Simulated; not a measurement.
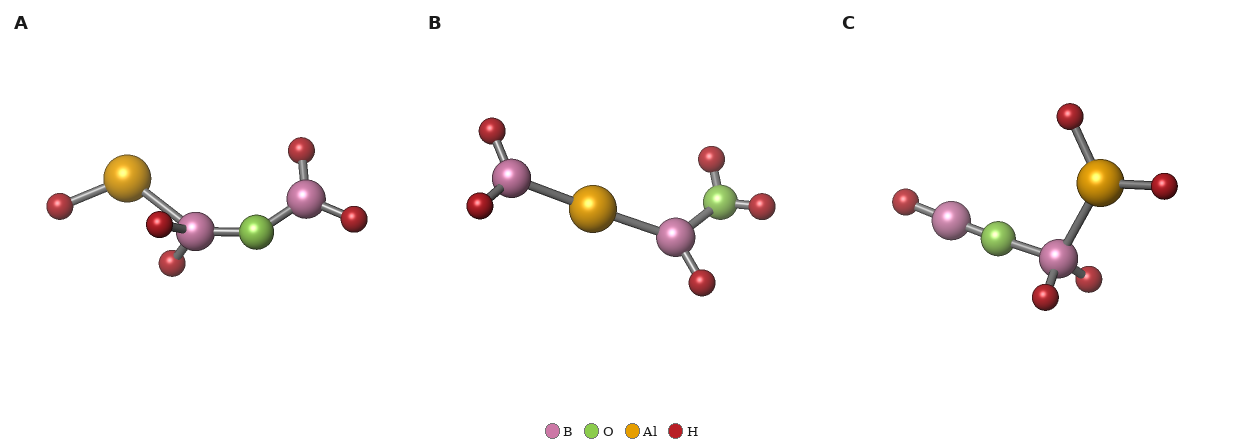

3 stationary structures of one formula. Geometries: PBE-D4/def2-SVP. Electronic energies: PBE-D4/def2-SVP, without zero-point energy. No frequency run is at hand to confirm each as a minimum. Each is one conformer, not always the lowest.

### Which structure is the most stable?

A is lowest; C lies 22.0 kcal/mol above it, B lies 96.2 kcal/mol above it.

Run times: 3 timed runs behind this (inputs of 9 atoms) took 31 to 42 s of wall time each, on 2 threads of Intel Xeon Platinum 8259CL. The hosts were shared, and the program was a development build.
